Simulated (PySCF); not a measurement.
# BBrH2 (BH2Br) at 4 levels

Wanted: a comparison of 4 runs (M06-2X/STO-3G, r2SCAN/STO-3G, RPA/STO-3G, UCCSD(T)/STO-3G) of BBrH2 (BH2Br). 

Program for the calculation: PySCF 2.14.0.

## Step 1: Starting point

BBrH2 has 4 atoms, charge 0, and is taken as a singlet. As SMILES, `[H]B([H])Br`. The start is not the relaxed shape. At this shape the atoms don't form one bonded unit as the SMILES string has it.

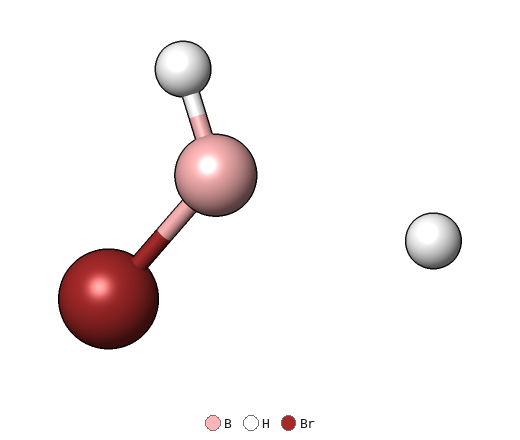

The structure, seen from a chosen angle (boron pink, hydrogen white, bromine red).

## Step 2: A single-point energy at M06-2X/STO-3G (run 1)

input.xyz reads:

```xyz
4

B     -1.311490     0.201139    -0.019270
H      1.259830     0.109070     0.015270
H     -1.892660     1.215969    -0.037960
Br    -2.263270    -1.375521    -0.014560
```

input.py reads:

```python
from pyscf import gto, dft

molecule = gto.M(
    atom='input.xyz',
    spin=0,
    charge=0,
    max_memory=1860,
    basis='sto-3g',
    verbose=4,
)

calc0 = dft.RKS(molecule, xc='m06-2x')
calc0.grids.level = 5
calc0.conv_tol = 1e-10
calc0.kernel()
if not calc0.converged:
    calc0 = calc0.newton().run(calc0.mo_coeff, calc0.mo_occ)

e_final = calc0.e_tot
print('E = %.10f Eh' % e_final)
```

Command:

```sh
$ OMP_NUM_THREADS=1 python input.py
```

The log of the run:

```text
PySCF version 2.14.0

[... 71 lines left out ...]
converged SCF energy = -2571.52738568464
E = -2571.5273856846 Eh
```

Wall time 4.2 s (1 thread of Arm Neoverse V1, shared host); peak memory 0.22 GiB.

## Step 3: The energy at r2SCAN/STO-3G (run 2)

job.py reads:

```python
from pyscf import gto, dft

mol = gto.M(
    atom='''
B     -2.478357     0.380098    -0.036415
H      2.380734     0.206112     0.028856
H     -3.576609     2.297848    -0.071734
Br    -4.276960    -2.599358    -0.027514
''',
    spin=0,
    basis='sto-3g',
    unit='bohr',
    verbose=3,
    charge=0,
    max_memory=1860,
)

myscf = dft.RKS(mol)
myscf.xc = 'r2scan'
myscf.grids.level = 5
myscf.conv_tol = 1e-10
myscf.kernel()
if not myscf.converged:
    myscf = myscf.newton().run(myscf.mo_coeff, myscf.mo_occ)

e_tot = myscf.e_tot
print('E(%s) = %.9f' % ('R2SCAN', e_tot))
```

Command:

```sh
$ OMP_NUM_THREADS=1 python job.py
```

The log of the run:

```text
converged SCF energy = -2571.59491513251
E(R2SCAN) = -2571.594915133
```

Run time: 4.5 s. Hardware: 1 thread of Arm Neoverse V1, shared host; peak memory 0.22 GiB.

## Step 4: A single-point energy at RPA/STO-3G (run 3)

run.py reads:

```python
from pyscf import gto
from pyscf.gw.rpa import RPA

system = gto.M(
    atom='B -1.311490 0.201139 -0.019270; H 1.259830 0.109070 0.015270; H -1.892660 1.215969 -0.037960; Br -2.263270 -1.375521 -0.014560',
    charge=0,
    basis='sto-3g',
    max_memory=1860,
    verbose=4,
)

mf = system.RHF()
mf.conv_tol = 1e-10
mf.kernel()
if not mf.converged:
    mf = mf.newton().run(mf.mo_coeff, mf.mo_occ)

rpa = RPA(mf, frozen=10)
rpa.kernel()
e_exx = mf.e_tot
e_tot = e_exx + rpa.e_corr
print('E(%s) = %.9f' % ('RPA', e_tot))
```

Command:

```sh
$ OMP_NUM_THREADS=1 python run.py
```

The log of the run:

```text
PySCF version 2.14.0

[... 58 lines left out ...]
converged SCF energy = -2569.90880928353
[... 1 line left out ...]
******** <class 'pyscf.gw.rpa.RPA'> ********
method = RPA
nocc = 11  nmo = 15
frozen orbitals = 10
mem_avail = 1734.41  mem_blk = 0.01  auxlen = 203

******** <class 'pyscf.df.df.DF'> ********
auxbasis = auxmol.basis = {'B': 'def2-svp-ri', 'H': 'def2-svp-ri', 'Br': 'def2-svp-ri'}
Lowest orbital energy difference:  3.3747e-01
E(RPA) = -2571.1847051898  E_corr = -0.119293160727134  E_hf = -2571.06541202907
E(RPA) = -2570.028102444
```

Wall time 0.86 s (1 thread of Arm Neoverse V1, shared host); peak memory 0.12 GiB.

## Step 5: The energy at UCCSD(T)/STO-3G (run 4)

input.py reads:

```python
from pyscf import gto, cc

mol = gto.M(
    atom='''
B   -1.311490   0.201139  -0.019270
H    1.259830   0.109070   0.015270
H   -1.892660   1.215969  -0.037960
Br  -2.263270  -1.375521  -0.014560
''',
    basis='sto-3g',
    verbose=3,
    max_memory=1860,
    charge=0,
    spin=0,
)

hf = mol.UHF()
hf.conv_tol = 1e-10
hf.kernel()
if not hf.converged:
    hf = hf.newton().run(hf.mo_coeff, hf.mo_occ)
for _ in range(3):
    mo, _, stable, _ = hf.stability(return_status=True)
    if stable:
        break
    hf.kernel(hf.make_rdm1(mo, hf.mo_occ))

mycc = cc.CCSD(hf, frozen=10)
mycc.kernel()
e_t = mycc.ccsd_t()
etot = mycc.e_tot + e_t
print('E(%s) = %.9f' % ('CCSD(T)', etot))
```

Command:

```sh
$ OMP_NUM_THREADS=1 python input.py
```

The log of the run:

```text
converged SCF energy = -2569.90880928354  <S^2> = 5.3447025e-11  2S+1 = 1
<class 'pyscf.scf.uhf.UHF'> wavefunction has an internal instability
converged SCF energy = -2570.03305534137  <S^2> = 0.94137107  2S+1 = 2.1829989
<class 'pyscf.scf.uhf.UHF'> wavefunction is stable in the internal stability analysis
E(UCCSD) = -2570.087422675709  E_corr = -0.05436733434078096
UCCSD(T) correction = -0.00325329347094385
E(CCSD(T)) = -2570.090675969
```

Wall time 1.2 s (1 thread of Arm Neoverse V1, shared host); peak memory 0.12 GiB.

## Step 6: Overview of the runs

```csv
run,level,integration grid,frozen core orbitals,follow instability,energy (Eh),dipole moment (D) of the reference,HOMO energy (eV),LUMO energy (eV),wall time
1,M06-2X/STO-3G,5,–,–,-2571.527386,1.27,-4.56,1.32,4.2 s
2,r2SCAN/STO-3G,5,–,–,-2571.594915,1.58,-2.93,-0.36,4.5 s
3,RPA/STO-3G,–,10,–,-2570.028102,1.25,-5.52,3.67,0.86 s
4,UCCSD(T)/STO-3G,–,10,yes,-2570.090676,0.79,-7.34,5.84,1.2 s
```

## Step 7: Results

```
                                           quantity           value
                                run 4: total energy  -2570.09068 Eh
        run 4: dipole moment (Hartree–Fock density)          0.79 D
         run 4: HOMO energy (Hartree–Fock orbitals)        -7.34 eV
         run 4: LUMO energy (Hartree–Fock orbitals)         5.84 eV
       run 4: HOMO–LUMO gap (Hartree–Fock orbitals)        13.18 eV
run 4: correlation energy (10 core orbitals frozen)       -57.6 mEh
                              run 4: (T) correction       -3.25 mEh
                                        run 4: ⟨S²⟩           0.941
                               run 4: T1 diagnostic           0.036
```

In words: Totals of different functionals can't be ranked against each other. Spin contamination: run 4 ⟨S²⟩ = 0.94. All runs together took 11 s, the longest 4.5 s.
